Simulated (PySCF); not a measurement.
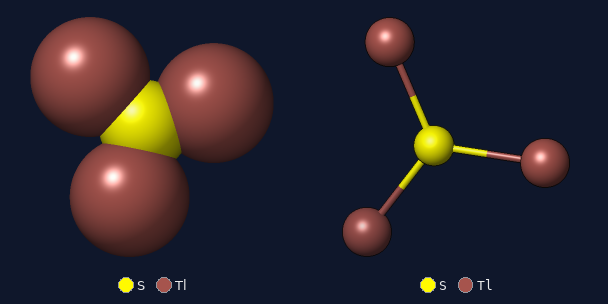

Two views of one molecule.

The species has charge +1 and is a spin singlet. Computed geometry: PBE0/def2-SVP with core potentials optimisation.

**Give the formula.**

Tl₃S⁺, 4 atoms: 3 thallium and 1 sulfur.

**Give the symmetry (Schoenflies symbol).**

D3h.

**How many bonds of each kind are drawn?**

3 S–Tl. Sticks follow a distance rule.

**How many atoms are distinct by symmetry?**

2: 1 S, 3 Tl.

Its softest mode lies under 30 cm⁻¹, so another, bent or twisted shape can't be ruled out.

The run behind this (4 atoms in its input) took 17 s (wall time) on 4 threads (processor not recorded).
